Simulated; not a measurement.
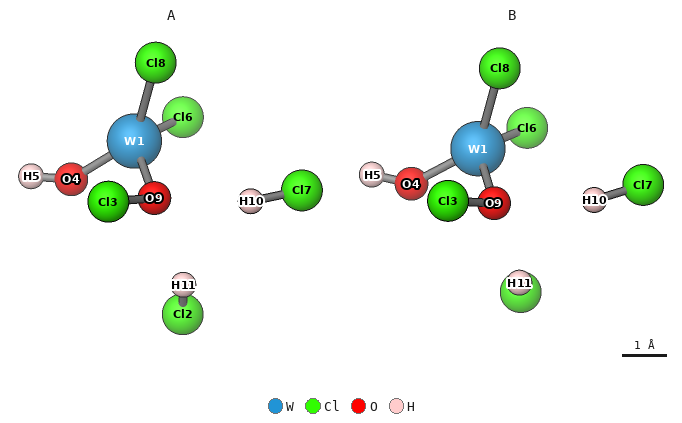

Two geometries of WH3O2Cl5, drawn at one scale. One is the start of a relaxation, the other its converged end. A ball-and-stick model, seen at a tilt.

Level of theory: RHF/def2-SVP. Set-up: no spin polarisation; force threshold 0.03 eV/Å; at most 50 steps.

Which one is relaxed?

Answer. Structure A is the relaxed one. The run was meant to prepare an end point of a later path (reaction) calculation, from a guessed geometry; whether the relaxed structure still is that end point isn't judged here. Cl2 moves most after the best rigid fit: 0.56 Å. Largest moves by element: Cl 0.56 Å, W 0.19 Å, H 0.14 Å, O 0.13 Å. Among the contacts that change: W1–Cl2 3.597 → 4.242 Å, Cl2–H11 1.321 → 1.274 Å, W1–O4 1.845 → 1.837 Å, W1–O9 1.938 → 1.931 Å. Among the angles between lasting bonds that change: W1–O4–H5 137.7° → 143.5°, O4–W1–Cl8 136.1° → 139.7°, Cl6–W1–O9 131.0° → 128.5°. Over 8 accepted moves (10 points after the start) the energy falls by 9.64 kJ/mol. Largest force component: 1.2 eV/Å at the start, 0.017 eV/Å at the end. The line search rejected the trial steps at points 3, 7 of the run, counted from 0. Cost: 55 s on 4 threads of Arm Neoverse V1 (shared host), peak memory 0.62 GiB.

Limits of the set-up: Hartree-Fock leaves out electron correlation.
